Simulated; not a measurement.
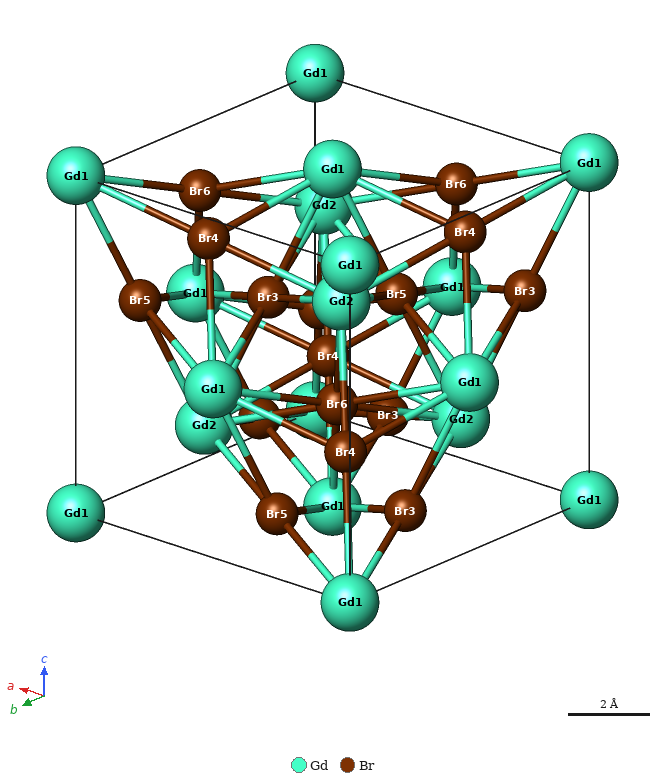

Figure 1. The input geometry (ball-and-stick view of the cell 4 times as large as that of the calculation, set on its symmetry axes, seen at an oblique angle; atoms are numbered from 1 in the order of the input). An atom can appear more than once, as a periodic image.

## Run report: GdBr₂, band-structure calculation

GdBr₂ (Fd-3m, 6 atoms in the cell), computed with DFT PBE, scalar-relativistic, plane waves, PAW, spin-polarised.

The structure was made by a generator, so it may or may not be a known phase. Figures and captions count atoms from 1; the log counts them from 0 in places.

## What the program printed
```
Warning: the band count 47 (scf.n_extra_bands) hosts the net moment |M| = 15.6000 μB (N_el = 64) but caps the reachable moment at 2·n_bands − N_el = 30.0000 μB, below the 48 bands that the automatic rule leaves for it — a moment growing past the seed, or the majority channel's smearing tail, pins there with fewer empty majority states than that count leaves; raise or omit scf.n_extra_bands unless the cap is intended
Warning: checkpoint.read: spin seed differs: saved e41d379d0f0b…, current 9eeb87410dba…; the loaded state replaces the seed-built initial guess (but the starting_ns of a DFT+U solve that opens without the state's occupation matrices), so the run may converge into the producing seed's basin, or, where the symmetry group that follows from this deck's starting moments and starting_ns does not hold the saved magnetisation, lose that magnetisation at its first build. Where atoms have moved since the state was saved, this difference can also decide whether moments are moved with them. A self-consistent run of this deck without the state starts from its starting moments and, under a DFT+U term, its starting_ns
Gd: projections on atomic orbitals take those of the free atom [Kr 4d10] 4f7 5s2 5p6 5d1 6s2, of charge +0.00 (hamiltonian.pseudopotentials.projection_atoms); the dataset's partial waves leave at most 2.5e-4 of an orbital's norm unspanned inside its sphere
scf.n_extra_bands = 15 over 32 filled bands (N_el = 64.0): the run solves 47 bands
Engine: dft, x86_64-unknown-linux-gnu
Pseudopotentials: kind: paw
Pseudopotential: Gd, paw, valence charge 18, recommended cutoff 420 eV (normal), Gd.paw
Pseudopotential: Br, paw, valence charge 7, recommended cutoff 420 eV (normal), Br.paw
Functional definition: PBE
  parameter kappa = 0.804
  parameter beta = 0.06672455060314922
  exchange = pbe_x(kappa = kappa, mu = beta*pi^2/3)
  correlation = pbe_c(beta = beta)
Crystal: 6 atoms, lattice volume = 184.950 Å³
Basis set: ecut = 420 eV, 3695 PW (Γ), exchange–correlation on 90×90×90 points (8 copies of the dense FFT grid, shifted against one another)
Bands: 47, of which v1, the nominal top of the filled ones, is band 32 counted from 1 (31 counted from 0)
Symmetry: 48 space group operations
Space group: Fd-3m (ITA 227), of the structure as read, at distance tolerance 5.7e-5 Å
Magnetic group: BNS 227.128 (UNI 1630), of the structure as read, at distance tolerance 5.7e-5 Å
k-points: 29 of 512
Non-local potential: Gd, projectors of the file, l = 0: 3, l = 1: 2, l = 2: 2, l = 3: 3
Non-local potential: Br, projectors of the file, l = 0: 2, l = 1: 2, l = 2: 2
PAW form: soft (Blöchl's): semilocal exchange-correlation on the pseudo side does not see the compensation charge
PAW one-centre angular grid: Gd, 590 points (default); XC on 64 Gauss nodes
PAW one-centre angular grid: Br, 110 points (default); XC on 64 Gauss nodes
Initial density: read from a saved state, or passed on in memory by an earlier SCF of this step, an earlier step, the calling program or the single point that the run made first
Stability of the state it starts from, as read at its close in the collinear treatment: not read negative (Ritz values of 1 − χ₀K, real part plus size of imaginary part, from 0.26 to 0.49, by its mixing steps under the symmetry group of the SCF that read it); its run was given moments
Starting moments: Σ|m| = 15.6 μB on 2 of 6 sites; this step starts from the density that it was given
Initial wavefunctions: pseudopotential atomic-orbital guess
Functional: x = pbe(κ = 0.804, μ = 0.2195149727645171), c = pbe(β = 0.06672455060314922)
iter 1 solved again at ethr=1.01e-7 eV; its pass at ethr=3.10e-3 eV (dr2=6.49e-5 eV) is discarded
SCF iter   1: F=—  HF=-29798.914579 eV  |F-HF|=—  |Δ(HF+E_count)|=         —  Δρ=5.56e-7 (↑2.31e-7 ↓5.56e-7)  dr2=8.45e-10  dr2_m=1.13e-10  M=14.671 μB ∫|m|=15.032 μB  β_m=0.30  ethr=1.01e-7  ⟨swp⟩=4.3  Hψ=19649  notcnv=0
eigensolver tolerance schedule: the retry pair's looser diagonalisation over-reported the residual by 76840.81 of it (diagonalisation noise at an unbounded share of the residual, at the tolerance the schedule requests for it); recorded, not acted on — ethr = c·dr2/N_el stays at c = 1.0e-1
preconditioner: auto → Kerker (q_TF=auto, 2.286 Å⁻¹)  [metal: Δε(μ)=0.001 eV  Ē_g=6.259 eV  σ=0.100 eV  W_gap=0.01  n_scr=26 (ndim 8)  ℏωp=18.9 eV  f_vac=0.000  D(μ)=16.20/eV (n_scr^D=180)]
spin=Collinear: Kerker preconditioning applied to the charge; magnetization (m = ρ↑ − ρ↓) channel mixes plain (no charge-response kernel on spin).
SCF iter   2: F=-29798.914580 eV  HF=-29798.914580 eV  |F-HF|=2.66e-8  |Δ(HF+E_count)|=   8.65e-7  Δρ=3.34e-6 (↑4.16e-7 ↓3.34e-6)  dr2=2.43e-8  dr2_m=4.61e-9  M=14.671 μB ∫|m|=15.032 μB  ethr=1.32e-12  ⟨swp⟩=14.1  Hψ=21405  notcnv=0
SCF 1 converged in 2 iterations: F = -29798.914580 eV  dr2 = 2.43e-8
  greatest PAW one-centre occupation: 1.000 electrons in one spin orbital (limit 2), on the Gd atom at site 1 (counted from 0), in its partial waves of l = 0
NSCF: frozen V_eff on 86 k-points
NSCF: frozen V_eff on 47 k-points
SCF converged after 2 iterations
Magnetization: 14.6710 μB (39.3355 up, 24.6645 down)
Absolute magnetization: 15.0306 μB (∫|ρ↑−ρ↓|, with the PAW one-centre terms)
Spin contamination: 0.1650 ħ² per cell (⟨S²⟩ above its minimum at these occupations)
Per-site moments (μB) at R_I (Å): [(7.088965805983268, 1.546685478100349), (7.088965805983263, 1.546685478100349), (-0.042394211516235326, 1.319017807631257), (-0.04239421151623428, 1.319017807631257), (-0.04239421151623324, 1.319017807631257), (-0.04239421151623412, 1.319017807631257)]
Free energy (F): -29798.914580 eV
Harris-Foulkes:  -29798.914580 eV  (|F-HF|=2.66e-8)
Internal energy: -29798.833606 eV  (E = F + TS)
E sigma→0 (E₀):  -29798.874093 eV
Entropy (-TS):   -0.080975 eV (-13.496 meV/atom)
Fermi energy:    7.622491 eV
--- Per-component energies (eV) ---
  E_band       = -207.065074
  E_kinetic    = 1311.565430
  E_local      = -5742.870097  (includes V_loc(G=0)·N_el)
  E_nonlocal   = 900.325173
  E_hartree    = 2252.705303
  E_xc         = -1509.745810
  E_vxc        = -901.360105  (∫ρ·V_xc dr)
  E_paw        = -21905.718279  (= ΣΔE_a)
  E_vpaw       = -280.149296  (= ΣTr[D̂ρ^β])
  E_aug_tail   = 0.000000  (compensation charges beyond the density's cutoff)
  E_ewald      = -5105.095326
  E_smearing   = -0.080975  (= −TS)
  E_closure    = -0.000000  (closes the sum)
  Σ components = -29798.914580   (vs F -29798.914580, Δ=0.00e0)
--- Forces (eV/Å), atoms counted from 1 ---
  atom   1  Gd     0.00000000    -0.00000000     0.00000000
  atom   2  Gd     0.00000000     0.00000000    -0.00000000
  atom   3  Br     0.00000000     0.00000000     0.00000000
  atom   4  Br    -0.00000000    -0.00000000     0.00000000
  atom   5  Br     0.00000000     0.00000000     0.00000000
  atom   6  Br     0.00000000     0.00000000     0.00000000
  max |Σ_I F_I| component: 6.36e-18 eV/Å
--- Stress (GPa, compression-positive) ---
        0.016139       0.000000      -0.000000
        0.000000       0.016139       0.000000
       -0.000000       0.000000       0.016139
  P = ⅓ Tr σ = 0.0161 GPa (0.161 kbar)
--- Band table (eV; the first three rows and the last of 58) ---
  k-point 0 ↑: bands = ["-38.4007", "-38.3870", "-15.9771", "-15.9771", "-15.9771", "-15.8896", "-15.8896", "-15.8896", "-7.9288", "-6.5186", "-6.5186", "-6.5186", "2.2012", "2.8670", "2.8670", "2.8670", "2.8702", "2.8702", "2.8702", "2.8838", "2.8838", "2.8838", "2.9227", "2.9227", "2.9227", "3.0496", "3.0496", "3.0496", "3.1915", "3.2719", "3.5027", "3.5027", "5.7639", "6.6176", "6.6176", "6.6176", "7.5719", "7.5719", "7.5719", "7.7495", "7.7495", "7.7495", "9.4826", "9.4826", "9.8262", "9.8262", "10.1812"]
  k-point 1 ↑: bands = ["-38.4003", "-38.3873", "-15.9783", "-15.9783", "-15.9764", "-15.8906", "-15.8883", "-15.8883", "-7.8939", "-6.5704", "-6.5205", "-6.5205", "2.3064", "2.8498", "2.8666", "2.8666", "2.8714", "2.8714", "2.8727", "2.8843", "2.8852", "2.8852", "2.9169", "2.9169", "2.9224", "3.0154", "3.1060", "3.1060", "3.1966", "3.2706", "3.5539", "3.5539", "5.9587", "6.3792", "6.3792", "6.6207", "7.4099", "7.6173", "7.6513", "7.6513", "7.7308", "7.7308", "9.3993", "9.3993", "9.8107", "9.8366", "9.8366"]
  k-point 2 ↑: bands = ["-38.3992", "-38.3884", "-15.9812", "-15.9812", "-15.9750", "-15.8932", "-15.8854", "-15.8854", "-7.7974", "-6.7068", "-6.5251", "-6.5251", "2.4935", "2.8627", "2.8631", "2.8631", "2.8732", "2.8734", "2.8734", "2.8857", "2.8880", "2.8880", "2.9071", "2.9071", "2.9215", "3.0408", "3.2040", "3.2383", "3.2383", "3.2728", "3.7241", "3.7241", "5.8494", "5.8494", "6.1525", "6.6281", "7.1390", "7.3796", "7.6238", "7.6238", "7.8601", "7.8601", "9.1816", "9.1816", "9.4434", "9.8483", "9.8483"]
  k-point 28 ↓: bands = ["-35.3026", "-35.3026", "-13.6509", "-13.6509", "-13.5799", "-13.5799", "-13.5090", "-13.5090", "-7.3251", "-7.3251", "-6.5836", "-6.5836", "3.3076", "3.3076", "3.5447", "3.5447", "4.5149", "4.5149", "4.7910", "4.7910", "5.7683", "5.7683", "7.0166", "7.0166", "7.6580", "7.6580", "7.8124", "7.8124", "7.8266", "7.8266", "7.8794", "7.8794", "7.9743", "7.9743", "8.0217", "8.0217", "8.0281", "8.0281", "8.9923", "8.9923", "8.9968", "8.9968", "9.6357", "9.6357", "10.4103", "10.4103", "11.5870"]
--- Löwdin populations: 6 sites ---
  site symbol       q [e]    m [muB]
     0     Gd     17.2828     7.4036
     1     Gd     17.2828     7.4036
     2     Br      7.2869    -0.0512
     3     Br      7.2869    -0.0512
     4     Br      7.2869    -0.0512
     5     Br      7.2869    -0.0512
  spilling = 0.004477 (of n_electrons = 64.000000)
--- Bader charges: 6 sites ---
  site symbol  charge [e]  shift [e]    m [muB]
     0     Gd      1.3588     0.0000     7.2675
     1     Gd      1.3588     0.0000     7.2675
     2     Br     -0.6794     0.0000     0.0340
     3     Br     -0.6794     0.0000     0.0340
     4     Br     -0.6794     0.0000     0.0340
     5     Br     -0.6794     0.0000     0.0340
  estimated error of the sums over rays = 3.7e-4 e
```

## File bader_charges.tsv
```
# site	symbol	x_ang	y_ang	z_ang	partial_charge_e	electrons	volume_ang3	relative_density_drop	shared_charge_e	partial_wave_shift_e	spin_moment_mub
# quadrature_error_electrons = 3.7e-4
0	Gd	0.0000	0.0000	0.0000	1.35881	62.64119	29.74	-	1.35881	0.00000	7.26747
1	Gd	2.2611	2.2611	2.2611	1.35881	62.64119	29.74	-	1.35881	0.00000	7.26747
2	Br	5.6526	5.6526	5.6526	-0.67940	35.67940	31.37	-	-0.67940	0.00000	0.03400
3	Br	5.6526	3.3916	3.3916	-0.67941	35.67941	31.37	-	-0.67941	0.00000	0.03400
4	Br	3.3916	3.3916	5.6526	-0.67941	35.67941	31.37	-	-0.67941	0.00000	0.03400
5	Br	3.3916	5.6526	3.3916	-0.67940	35.67940	31.37	-	-0.67940	0.00000	0.03400
```

## File populations.tsv
```
# site	symbol	l	j	q_up	q_dn
# orbitals = lowdin
# n_electrons = 64.000000
# spilling = 0.004477
# projection_atom_Gd: [Kr 4d10] 4f7 5s2 5p6 5d1 6s2
0	Gd	0_5S	-	0.995438	0.995310
0	Gd	0_6S	-	0.402884	0.208421
0	Gd	1_5P	-	2.995298	2.990008
0	Gd	2_5D	-	0.952382	0.356286
0	Gd	3_4F	-	6.997239	0.389577
1	Gd	0_5S	-	0.995438	0.995310
1	Gd	0_6S	-	0.402884	0.208421
1	Gd	1_5P	-	2.995298	2.990008
1	Gd	2_5D	-	0.952382	0.356286
1	Gd	3_4F	-	6.997239	0.389577
2	Br	0_4S	-	0.975801	0.969311
2	Br	1_4P	-	2.642061	2.699770
3	Br	0_4S	-	0.975801	0.969311
3	Br	1_4P	-	2.642061	2.699770
4	Br	0_4S	-	0.975801	0.969311
4	Br	1_4P	-	2.642061	2.699770
5	Br	0_4S	-	0.975801	0.969311
5	Br	1_4P	-	2.642061	2.699770
```

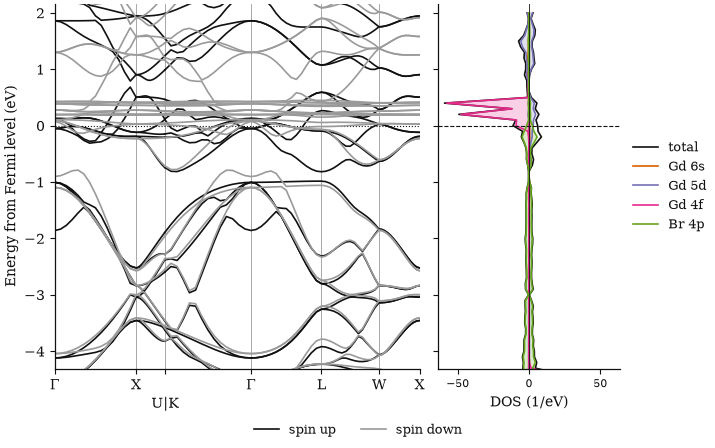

Figure 2. Band structure along Γ–X–U|K–Γ–L–W–X and density of states (projected on Löwdin-orthogonalised atomic shells), with energies from the Fermi level. Bands cross the Fermi level: a metal at this level of theory.

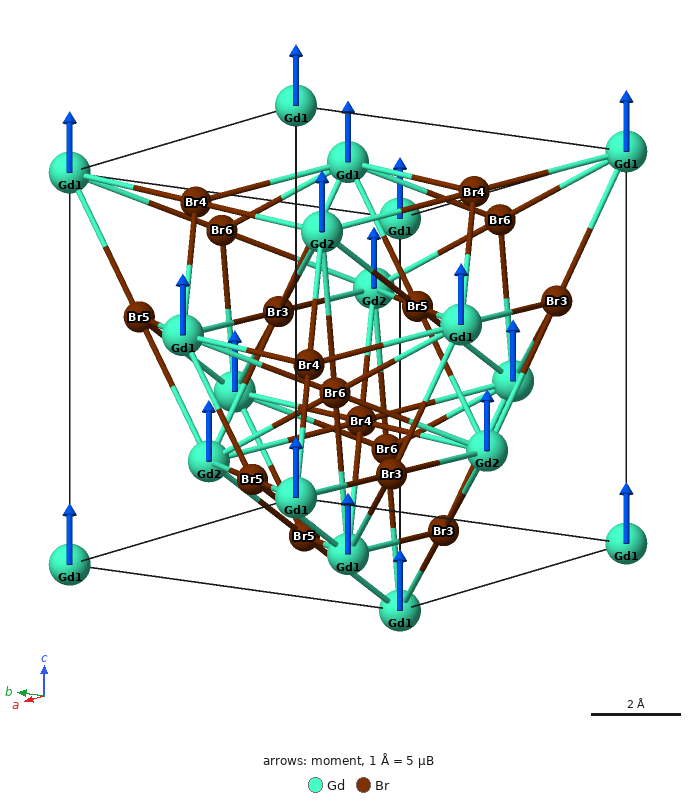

Figure 3. Magnetic moments of the sites as blue arrows (ball-and-stick view of the cell 4 times as large as that of the calculation, set on its symmetry axes, seen at an oblique angle; atoms are numbered from 1 in the order of the input); small moments hardly show. The run is collinear, so the axis drawn is arbitrary. Site moments: Gd1, Gd2 (7.09 μB). They are counted near the atoms and needn't add up to the moment of the cell.

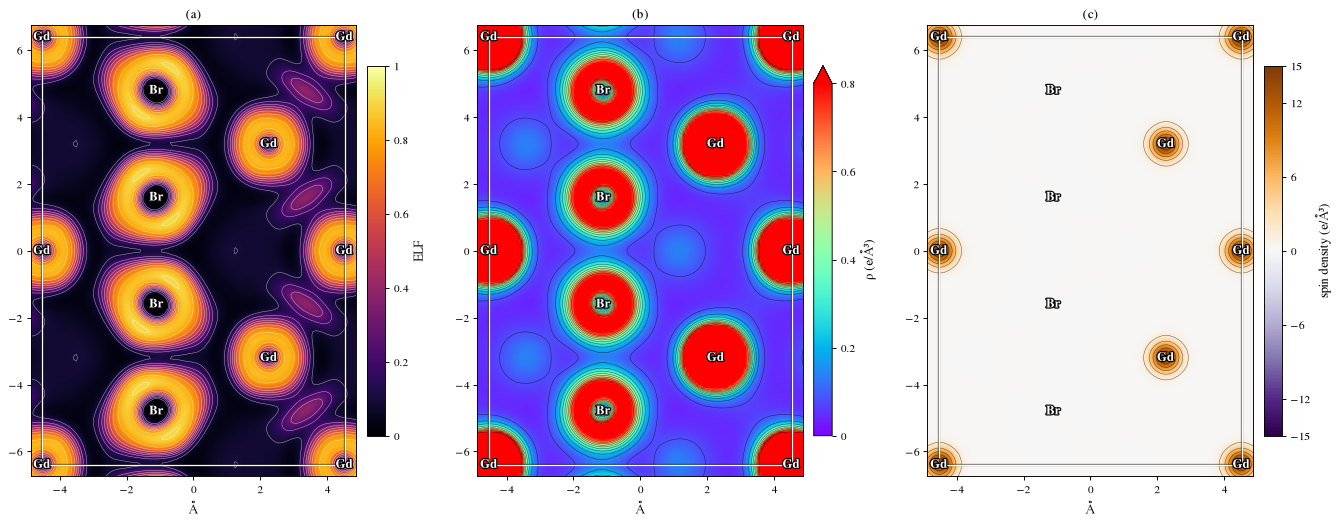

Figure 4. (a) electron localisation function; (b) valence charge density (pseudo); (c) magnetisation density (up minus down) on the (101) plane of the conventional cell. Gd–Br (3.75 Å): ρ at the midpoint is about 0.06 e/Å³; the ELF is about 0.10 at the midpoint; a polar contact without a shared pair, in a metal. Away from the nuclei the density in this plane falls to 0.04 e/Å³ at its lowest. The strong features right at Gd lie inside the PAW spheres (semicore, d or f shells) and say nothing about bonding. The cell of the calculation (6 atoms) carries 14.7 μB net. Core electrons are frozen (PAW), so the fields are smoothed inside the atomic spheres.

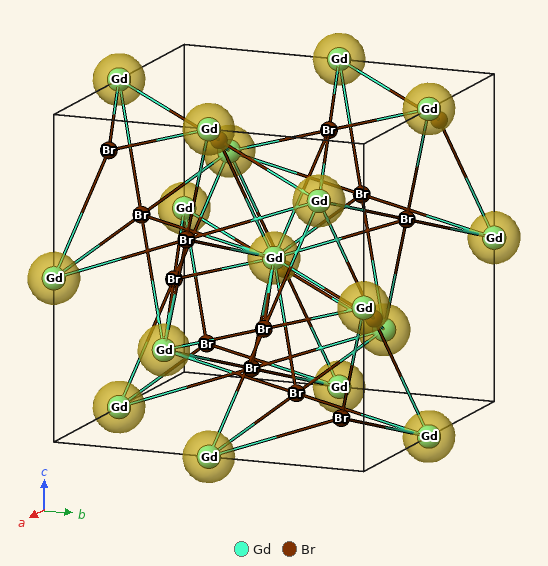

Figure 5. Isosurface of the magnetisation density (up minus down) at +1 e/Å³ (yellow), seen slightly off an axis. Sticks mark near contacts. The outline is the cell set on symmetry axes. The cell of the calculation (6 atoms) carries 14.7 μB net.

The run was set up as follows.

## Input
```yaml
crystal:
  lattice:
    - [0.0, 4.5221160547, 4.5221160547]
    - [4.5221160547, 0.0, 4.5221160547]
    - [4.5221160547, 4.5221160547, 0.0]
  atoms:
    - { symbol: Gd, position: [0.0, 0.0, 0.0], spin: 7.8 }
    - { symbol: Gd, position: [0.25, 0.25, 0.25], spin: 7.8 }
    - { symbol: Br, position: [0.625, 0.625, 0.625] }
    - { symbol: Br, position: [0.125, 0.625, 0.625] }
    - { symbol: Br, position: [0.625, 0.625, 0.125] }
    - { symbol: Br, position: [0.625, 0.125, 0.625] }
basis:
  ecutwfc: 420
kpoints:
  mp_grid: { grid: [8, 8, 8] }
  band_path:
    path:
      - [[0.0, 0.0, 0.0], [0.5, 0.0, 0.5], [0.625, 0.25, 0.625]]
      - [[0.375, 0.375, 0.75], [0.0, 0.0, 0.0], [0.5, 0.5, 0.5], [0.5, 0.25, 0.75], [0.5, 0.0, 0.5]]
    npoints: 14
hamiltonian:
  xc: pbe
scf:
  occupations: { method: gaussian, width: 0.1 }
  n_extra_bands: 15
output:
  forces: true
  stress: true
  eigenvalues: true
  populations: true
  dos: { projected: true, de: 0.02, nscf_kmesh: { grid: [10, 10, 10] } }
  bader: true
  write_density: true
  write_potential: true
  elf: true
  volumetric_format: npy
magnetization:
  spin_polarized: true
checkpoint:
  read: start.run
  write: ck
  compress: false
  write_wavefunctions: false
  write_every: 100000
```

Command:
```bash
dft run input.yaml --threads 1 --pin off --max-ram 2560MiB --backend cpu --events-out ev --progress --plain --runs-dir out
```

## Results in brief

- outcome: converged
- space group (tolerance 0.01 Å): Fd-3m (227)
- electrons treated: 64
- free energy: −29798.9146 eV
- Fermi energy: 7.622 eV
- gap on the k-point mesh: none (metallic)
- net moment of the cell: 14.67 μB
- integrated absolute moment: 15.03 μB
- pressure: 0.02 GPa
- largest force (length of the vector): under 0.001 eV/Å
- hardware: 1 thread of Intel Xeon (Granite Rapids), 12 GiB of memory available, shared host
- wall time: 66 s
- peak memory: 0.96 GiB

## Remarks

Notes on the run: the state was not tested for a lower one.
